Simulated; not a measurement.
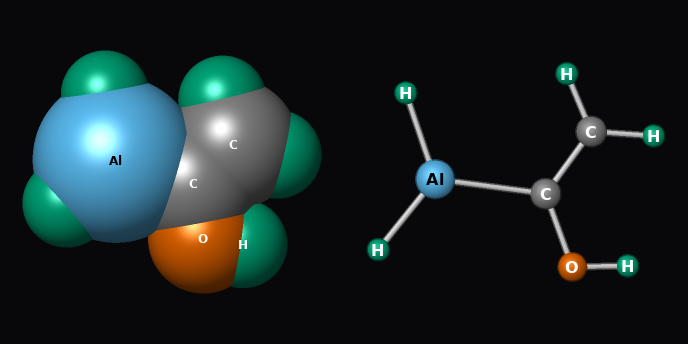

Figure made from data computed with an electronic-structure code.

The same structure drawn twice, from different directions.

**Which formula does it have?**

C₂H₅AlO, 9 atoms: 2 carbon, 5 hydrogen, 1 aluminium and 1 oxygen.

**How many atoms are distinct by symmetry?**

9: 1 O, 1 Al, 1 C, 1 C, 1 H, 1 H, 1 H, 1 H, 1 H.

**Give the symmetry (Schoenflies symbol).**

Cs.

**How many bonds of each kind are drawn?**

2 C–H, 2 Al–H, 1 C–Al, 1 O–H, 1 C–C, 1 C–O. Sticks follow a distance rule.

Time and hardware: the run behind this (9 atoms in its input) took 41 s of wall time on 2 threads of Arm Neoverse V1. The host was shared with other jobs. The program was a development build.
